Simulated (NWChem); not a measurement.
## AlNH3Cl: excited-state calculation

The run: excited-state calculation of AlNH3Cl, SMILES [NH2][AlH][Cl]. Method and program: TDA (BP86)/def2-TZVP, RKS (NWChem 7.3.0).

The geometry comes from this level: PBE0-D4/def2-TZVP.

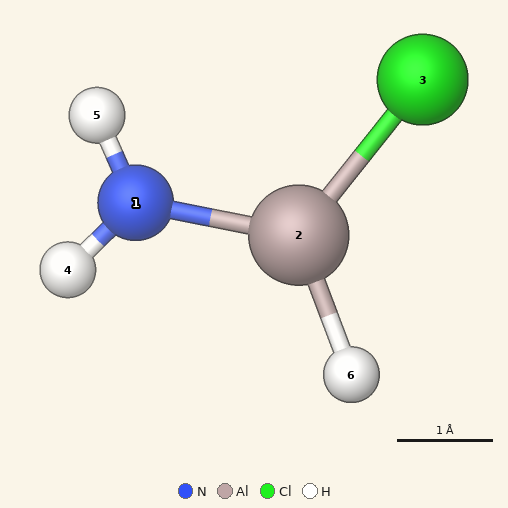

The structure as given in the input (ball-and-stick view, seen on its broad side; atoms are numbered from 1 in the order of the input). Sticks mark near contacts. Bond lengths as drawn: Al–Cl 2.10 Å, Al–H 1.57 Å, Al–N 1.76 Å and H–N 1.01 Å.

### Input
```
echo
start nw
memory total 2200 mb

geometry units angstroms noautosym nocenter noautoz
N       -0.631100       0.250900      -0.718800
Al       0.477600      -0.073800       0.603600
Cl       1.413500      -1.951500       0.645600
H       -1.134300       1.115000      -0.838800
H       -0.852600      -0.395100      -1.458900
H        0.769000       0.990400       1.721000
end

basis spherical bse
* library def2-TZVP
end

dft
xc becke88 perdew86
grid fine
convergence energy 1e-08
iterations 100
mulliken
print low
end

tddft
cis
nroots 4
notriplet
end

task tddft
```

Launch command:
```bash
nwchem nw.nw > nw.out
```

### Log
```
============================== echo of input deck ==============================
echo
start nw
memory total 2200 mb

geometry units angstroms noautosym nocenter noautoz
N       -0.631100       0.250900      -0.718800
Al       0.477600      -0.073800       0.603600
Cl       1.413500      -1.951500       0.645600
H       -1.134300       1.115000      -0.838800
H       -0.852600      -0.395100      -1.458900
H        0.769000       0.990400       1.721000
end

basis spherical bse
* library def2-TZVP
end

dft
xc becke88 perdew86
grid fine
convergence energy 1e-08
iterations 100
mulliken
print low
end

tddft
cis
nroots 4
notriplet
end

task tddft
================================================================================

             Northwest Computational Chemistry Package (NWChem) 7.3.0
             --------------------------------------------------------

           Job information
           ---------------

    nwchem branch   = 7.3.0
    use scalapack   = T
    input           = nw.nw
    prefix          = nw.
    data base       = ./nw.db
    status          = startup
    nproc           =        1

           Memory information
           ------------------

    heap     =     72089596 doubles =      550.0 Mbytes
    stack    =     72089601 doubles =      550.0 Mbytes
    global   =    144179200 doubles =     1100.0 Mbytes (distinct from heap & stack)
    total    =    288358397 doubles =     2200.0 Mbytes
    verify   = yes
    hardfail = no

           Directory information
           ---------------------

  0 permanent = .
  0 scratch   = .

                                NWChem Input Module
                                -------------------

 Scaling coordinates for geometry "geometry" by  1.889725989
 (inverse scale =  0.529177249)

                             Geometry "geometry" -> ""
                             -------------------------

 Output coordinates in angstroms (scale by  1.889725989 to convert to a.u.)

  No.       Tag          Charge          X              Y              Z
 ---- ---------------- ---------- -------------- -------------- --------------
    1 N                    7.0000    -0.63110000     0.25090000    -0.71880000
    2 Al                  13.0000     0.47760000    -0.07380000     0.60360000
    3 Cl                  17.0000     1.41350000    -1.95150000     0.64560000
    4 H                    1.0000    -1.13430000     1.11500000    -0.83880000
    5 H                    1.0000    -0.85260000    -0.39510000    -1.45890000
    6 H                    1.0000     0.76900000     0.99040000     1.72100000

      Atomic Mass
      -----------

      N                 14.003070
      Al                26.981540
      Cl                34.968850
      H                  1.007825

 Effective nuclear repulsion energy (a.u.)     128.9619221566

            Nuclear Dipole moment (a.u.)
            ----------------------------
        X                 Y               Z
 ---------------- ---------------- ----------------
    46.4923615792   -57.9546835356    24.9702722953

            XYZ format geometry
            -------------------
     6
 geometry
 N                    -0.63110000     0.25090000    -0.71880000
 Al                    0.47760000    -0.07380000     0.60360000
 Cl                    1.41350000    -1.95150000     0.64560000
 H                    -1.13430000     1.11500000    -0.83880000
 H                    -0.85260000    -0.39510000    -1.45890000
 H                     0.76900000     0.99040000     1.72100000

 ==============================================================================
                                internuclear distances
 ------------------------------------------------------------------------------
       center one      |      center two      | atomic units |  angstroms
 ------------------------------------------------------------------------------
    2 Al               |   1 N                |     3.31828  |     1.75596
    3 Cl               |   2 Al               |     3.96547  |     2.09844
    4 H                |   1 N                |     1.90317  |     1.00711
    5 H                |   1 N                |     1.90303  |     1.00704
    6 H                |   2 Al               |     2.96754  |     1.57036
 ------------------------------------------------------------------------------
                         number of included internuclear distances:          5
 ==============================================================================

 ==============================================================================
                                 internuclear angles
 ------------------------------------------------------------------------------
        center 1       |       center 2       |       center 3       |  degrees
 ------------------------------------------------------------------------------
    2 Al               |   1 N                |   4 H                |   124.32
    2 Al               |   1 N                |   5 H                |   125.01
    4 H                |   1 N                |   5 H                |   110.67
    1 N                |   2 Al               |   3 Cl               |   117.53
    1 N                |   2 Al               |   6 H                |   121.85
    3 Cl               |   2 Al               |   6 H                |   120.62
 ------------------------------------------------------------------------------
                            number of included internuclear angles:          6
 ==============================================================================

 Summary of "ao basis" -> "" (spherical)
 ------------------------------------------------------------------------------
       Tag                 Description            Shells   Functions and Types
 ---------------- ------------------------------  ------  ---------------------
 *                         def2-TZVP                  on all atoms

  perdew86 is a nonlocal functional; adding perdew81 local functional.

                                 NWChem DFT Module
                                 -----------------

                      Basis "ao basis" -> "ao basis" (spherical)
                      -----
  [basis functions not shown]

 Summary of "ao basis" -> "ao basis" (spherical)
 ------------------------------------------------------------------------------
       Tag                 Description            Shells   Functions and Types
 ---------------- ------------------------------  ------  ---------------------
 N                         def2-TZVP                11       31   5s3p2d1f
 Al                        def2-TZVP                13       37   5s5p2d1f
 Cl                        def2-TZVP                13       37   5s5p2d1f
 H                         def2-TZVP                 4        6   3s1p

  Caching 1-el integrals
   Time after variat. SCF:      0.4

     ---------------------------------------------
      Total Density - Mulliken Population Analysis
     ---------------------------------------------

    Atom       Charge   Shell Charges
 -----------   ------   -------------------------------------------------------
    1 N    7     8.02   0.82  1.16  0.58  0.81  0.16  1.67  1.96  0.85  0.00  0.00  0.00
    2 Al  13    12.06   2.00  0.65  1.33  0.73  0.26  2.91  2.28  0.83  0.63  0.18  0.14  0.07  0.05
    3 Cl  17    17.46   2.01  0.45  1.52  1.11  0.83  4.19  1.69  1.12  2.99  1.54  0.00  0.01  0.00
    4 H    1     0.67   0.22  0.34  0.08  0.04
    5 H    1     0.68   0.22  0.34  0.08  0.04
    6 H    1     1.11   0.21  0.54  0.35  0.00
   Time prior to 1st pass:      0.4

           Memory utilization after 1st SCF pass:
           Heap Space remaining (MW):       36.83            36831020
          Stack Space remaining (MW):       72.09            72088804

   convergence    iter        energy       DeltaE   RMS-Dens  Diis-err    time
 ---------------- ----- ----------------- --------- --------- ---------  ------
 d= 0,ls=0.0,diis     1   -759.3341906206 -8.88D+02  7.28D-03  1.36D+00     2.2
 d= 0,ls=0.0,diis     2   -759.2163834309  1.18D-01  6.58D-03  1.49D+00     3.9
 d= 0,ls=0.0,diis     3   -759.3419203535 -1.26D-01  2.15D-03  5.61D-01     5.5
 d= 0,ls=0.0,diis     4   -759.3994468213 -5.75D-02  8.97D-04  1.90D-02     7.2
 d= 0,ls=0.0,diis     5   -759.4016472181 -2.20D-03  2.99D-04  4.02D-03     8.9
  Resetting Diis
 d= 0,ls=0.0,diis     6   -759.4021659123 -5.19D-04  3.66D-05  4.66D-05    10.6
 d= 0,ls=0.0,diis     7   -759.4021724997 -6.59D-06  1.78D-05  1.98D-06    12.4
 d= 0,ls=0.0,diis     8   -759.4021721546  3.45D-07  9.32D-06  5.61D-06    14.2
 d= 0,ls=0.0,diis     9   -759.4021727836 -6.29D-07  2.63D-06  2.42D-07    15.9
 d= 0,ls=0.0,diis    10   -759.4021728204 -3.67D-08  3.37D-07  4.93D-09    17.6
 d= 0,ls=0.0,diis    11   -759.4021728210 -5.94D-10  7.33D-08  2.14D-10    19.4

         Total DFT energy =     -759.402172820963
      One electron energy =    -1306.349452523091
           Coulomb energy =      473.069600095203
    Exchange-Corr. energy =      -55.084242549665
 Nuclear repulsion energy =      128.961922156590

 Numeric. integr. density =       39.999999730435

     Total iterative time =     19.0s

     ---------------------------------------------
      Total Density - Mulliken Population Analysis
     ---------------------------------------------

    Atom       Charge   Shell Charges
 -----------   ------   -------------------------------------------------------
    1 N    7     7.60   0.82  1.15  0.55  0.75  0.20  1.58  1.61  0.92  0.00  0.00  0.00
    2 Al  13    12.50   2.00  0.63  1.34  0.78  0.18  2.95  2.19  0.89  0.92  0.23  0.20  0.13  0.06
    3 Cl  17    17.26   2.01  0.43  1.53  1.14  0.79  4.19  1.66  1.15  2.79  1.54  0.00  0.01  0.00
    4 H    1     0.77   0.27  0.40  0.05  0.04
    5 H    1     0.76   0.27  0.40  0.05  0.04
    6 H    1     1.11   0.24  0.53  0.34  0.00

     -------------------------------------------
      Total Density - Lowdin Population Analysis
     -------------------------------------------

    Atom       Charge   Shell Charges
 -----------   ------   -------------------------------------------------------
    1 N    7     7.26   0.89  1.07  0.44  0.46  0.25  1.41  1.65  1.04  0.00  0.05  0.00
    2 Al  13    13.24   2.00  0.84  1.09  0.47  0.28  2.76  2.26  1.00  0.90  0.50  0.25  0.60  0.30
    3 Cl  17    16.72   1.98  0.84  1.14  0.88  0.73  3.93  1.90  1.26  2.45  1.58  0.00  0.02  0.00
    4 H    1     0.84   0.25  0.35  0.12  0.11
    5 H    1     0.83   0.25  0.35  0.12  0.11
    6 H    1     1.11   0.24  0.49  0.37  0.01
                                NWChem TDDFT Module
                                -------------------

            General Information
            -------------------
           No. of orbitals :     246
            Alpha orbitals :     123
             Beta orbitals :     123
        Alpha frozen cores :       0
         Beta frozen cores :       0
     Alpha frozen virtuals :       0
      Beta frozen virtuals :       0
         Spin multiplicity :       1
    Number of AO functions :     123
        Use of symmetry is : off
      Symmetry adaption is : off
         Schwarz screening :  0.10D-08

              XC Information
              --------------
             Becke 1988 Exchange Functional   1.00
         Perdew 1981 Correlation Functional   1.00 local
         Perdew 1986 Correlation Functional   1.00 non-local

             TDDFT Information
             -----------------
          Calculation type : Tamm-Dancoff TDDFT
         Wavefunction type : Restricted singlets
          No. of electrons :      40
           Alpha electrons :      20
            Beta electrons :      20
              No. of roots :       4
          Max subspacesize :    4800
            Max iterations :     100
               Target root :       1
           Target symmetry : none
      Symmetry restriction : off
                 Algorithm : Optimal
        Davidson threshold :  0.10D-03

            Memory Information
            ------------------
          Available GA space size is         144164071 doubles
          Available MA space size is         110616116 doubles
          Length of a trial vector is         2060
          Algorithm : Incore multiple tensor contraction
          Estimated peak GA usage is          30201755 doubles
          Estimated peak MA usage is              8400 doubles

    4 smallest eigenvalue differences (eV)
--------------------------------------------------------
  No. Spin  Occ  Vir  Irrep   E(Occ)    E(Vir)   E(Diff)
--------------------------------------------------------
    1    1   20   21 a        -0.240    -0.047     5.257
    2    1   20   22 a        -0.240    -0.028     5.775
    3    1   19   21 a        -0.279    -0.047     6.309
    4    1   20   23 a        -0.240     0.007     6.718
--------------------------------------------------------

  Entering Davidson iterations

  Iter   NTrls   NConv    DeltaV     DeltaE      Time
  ----  ------  ------  ---------  ---------  ---------
    1      4       0     0.18E+00   0.10+100        8.3
    2      8       0     0.18E+00   0.21E-02        8.4
    3     12       0     0.45E-01   0.13E-01        8.4
    4     16       2     0.75E-02   0.31E-02        8.4
    5     18       2     0.11E-02   0.47E-04        7.2
    6     20       3     0.22E-03   0.15E-05        7.2
    7     21       4     0.63E-04   0.35E-07        6.5
  ----  ------  ------  ---------  ---------  ---------
  Convergence criterion met

  Ground state a        -759.402172820963 a.u.

  ----------------------------------------------------------------------------
  Root   1 singlet a              0.217229433 a.u.                5.9111 eV
  ----------------------------------------------------------------------------
     Transition Moments    X  0.39582   Y  0.19156   Z -0.28636
     Transition Moments   XX -0.89976  XY  0.04184  XZ -0.13344
     Transition Moments   YY  0.24775  YZ -0.40740  ZZ  0.66067
     Dipole Oscillator Strength                    0.0398788887
     Electric Quadrupole                           0.0000000458
     Magnetic Dipole                               0.0000008390
     Total Oscillator Strength                     0.0398797735

          sigma_e =   2.2674 Angstrom
          sigma_h =   1.3448 Angstrom
         |d_h->e| =   1.3066 Angstrom
            d_exc =   2.9399 Angstrom
            d_CD1 =   2.2293 Angstrom
            d_CD2 =  -0.4995 Angstrom
            d_CD3 =   4.2465 Angstrom
     Pearson C.C. =   0.0023

     Occ.   17  a   ---  Virt.   21  a        0.05041
     Occ.   19  a   ---  Virt.   21  a       -0.06478
     Occ.   20  a   ---  Virt.   22  a       -0.98933
     Occ.   20  a   ---  Virt.   23  a       -0.09475
  ----------------------------------------------------------------------------
  Root   2 singlet a              0.221371673 a.u.                6.0238 eV
  ----------------------------------------------------------------------------
     Transition Moments    X  0.48479   Y -0.22126   Z  0.52379
     Transition Moments   XX  0.61215  XY  0.13312  XZ -1.19707
     Transition Moments   YY  1.10693  YZ -0.09650  ZZ -0.20345
     Dipole Oscillator Strength                    0.0823994221
     Electric Quadrupole                           0.0000001096
     Magnetic Dipole                               0.0000000543
     Total Oscillator Strength                     0.0823995861

          sigma_e =   2.0481 Angstrom
          sigma_h =   1.3831 Angstrom
         |d_h->e| =   1.6807 Angstrom
            d_exc =   3.0081 Angstrom
            d_CD1 =   2.3457 Angstrom
            d_CD2 =  -0.0349 Angstrom
            d_CD3 =   4.6888 Angstrom
     Pearson C.C. =  -0.0206

     Occ.   16  a   ---  Virt.   22  a       -0.09964
     Occ.   19  a   ---  Virt.   22  a        0.17137
     Occ.   19  a   ---  Virt.   23  a       -0.05122
     Occ.   20  a   ---  Virt.   21  a       -0.95980
     Occ.   20  a   ---  Virt.   28  a       -0.05141
     Occ.   20  a   ---  Virt.   31  a        0.05195
     Occ.   20  a   ---  Virt.   33  a        0.06980
     Occ.   20  a   ---  Virt.   38  a        0.05081
  ----------------------------------------------------------------------------
  Root   3 singlet a              0.234900416 a.u.                6.3920 eV
  ----------------------------------------------------------------------------
     Transition Moments    X -0.17701   Y -0.08535   Z  0.12721
     Transition Moments   XX -0.19671  XY -0.56900  XZ -0.41178
     Transition Moments   YY -0.50287  YZ  0.14269  ZZ  0.69441
     Dipole Oscillator Strength                    0.0085813164
     Electric Quadrupole                           0.0000000622
     Magnetic Dipole                               0.0000011269
     Total Oscillator Strength                     0.0085825055

          sigma_e =   2.0167 Angstrom
          sigma_h =   1.6591 Angstrom
         |d_h->e| =   1.4793 Angstrom
            d_exc =   3.0087 Angstrom
            d_CD1 =   1.8369 Angstrom
            d_CD2 =  -0.3586 Angstrom
            d_CD3 =   4.4880 Angstrom
     Pearson C.C. =  -0.0066

     Occ.   17  a   ---  Virt.   21  a       -0.13493
     Occ.   19  a   ---  Virt.   21  a       -0.98658
     Occ.   20  a   ---  Virt.   22  a        0.05136
  ----------------------------------------------------------------------------
  Root   4 singlet a              0.247811347 a.u.                6.7433 eV
  ----------------------------------------------------------------------------
     Transition Moments    X  0.23642   Y  0.11405   Z -0.17036
     Transition Moments   XX -1.07815  XY  0.13675  XZ -0.09922
     Transition Moments   YY  0.38212  YZ -0.52048  ZZ  0.70223
     Dipole Oscillator Strength                    0.0161778898
     Electric Quadrupole                           0.0000000973
     Magnetic Dipole                               0.0000001351
     Total Oscillator Strength                     0.0161781221

          sigma_e =   2.5443 Angstrom
          sigma_h =   1.2888 Angstrom
         |d_h->e| =   1.1176 Angstrom
            d_exc =   3.0781 Angstrom
            d_CD1 =   2.3732 Angstrom
            d_CD2 =  -0.7989 Angstrom
            d_CD3 =   4.1957 Angstrom
     Pearson C.C. =  -0.0139

     Occ.   17  a   ---  Virt.   21  a        0.06589
     Occ.   18  a   ---  Virt.   22  a        0.07092
     Occ.   20  a   ---  Virt.   22  a       -0.08732
     Occ.   20  a   ---  Virt.   23  a        0.99035

              Target root =      1
          Target symmetry = none
      Ground state energy =   -759.402172820963
        Excitation energy =      0.217229432948

  stored tddft:energy   -759.18494338801588

 Task  times  cpu:       73.8s     wall:       73.8s
 Total times  cpu:       73.9s     wall:       73.9s
```

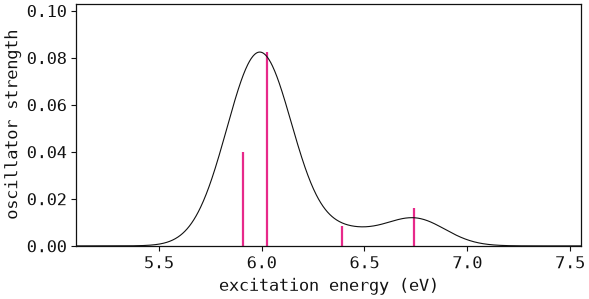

Computed excitations as sticks (degenerate states added up, dark ones marked on the axis), with a Gaussian envelope of 0.35 eV full width at half maximum, scaled to the tallest. Of the 4 states the lowest lies at 5.91 eV (f = 0.040); the strongest line is at 6.02 eV, or 206 nm (f = 0.082).

### Summary

- outcome: converged
- total energy: −759.402173 hartree
- lowest singlet excitation: 5.91 eV
- hardware: 1 thread of AMD EPYC (Zen 5), 16 GiB of memory available, shared host
- wall time: 74 s
- peak memory: 0.13 GiB
